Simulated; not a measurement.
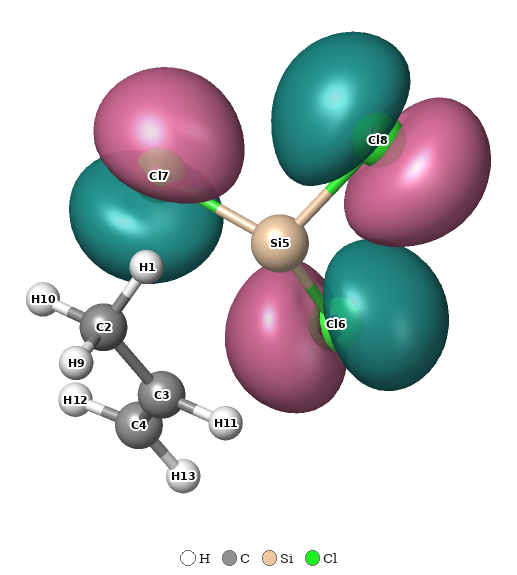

Figure 1: C3H6···Cl3Si (doublet). The HOMO−1 (β) at ±0.08 Å⁻³ᐟ² (teal and pink are the two phases), seen at an oblique angle.

The reactant side of a reaction path; geometry: PBE0-D4/def2-TZVP.

These are results of UKS PBE0-D4/def2-TZVPP, not measurements.

```xyz
13

H    -1.8582    0.0370    0.7916
C    -1.6186   -0.7117    0.0304
C    -0.1909   -1.1277    0.1106
C     0.6665   -1.1198   -0.9086
Si    0.9843    1.6582    0.7140
Cl    2.9732    1.3349    0.3328
Cl    0.1185    2.4761   -0.9571
Cl    0.8536    3.0482    2.2266
H    -2.2753   -1.5672    0.2176
H    -1.8614   -0.2974   -0.9490
H     0.1484   -1.5052    1.0734
H     0.3727   -0.7630   -1.8905
H     1.6875   -1.4622   -0.7921
```

Q: Where does this orbital lie, and at what energy?

A: By Hirshfeld shares it lies mainly on Cl8 (about 35 %), Cl6 (about 30 %) and Cl7 (about 30 %); largely a combination of lone pairs on Cl8, Cl6 and Cl7. Its energy is −9.09 eV.

Timing: a run of the PBE0-D4/def2-TZVPP calculation behind this (13 atoms in its input) took 6 s of wall time on one NVIDIA H100 GPU, with 4 threads of AMD EPYC 7R13. The host and GPU were shared with other jobs. The program was a development build.
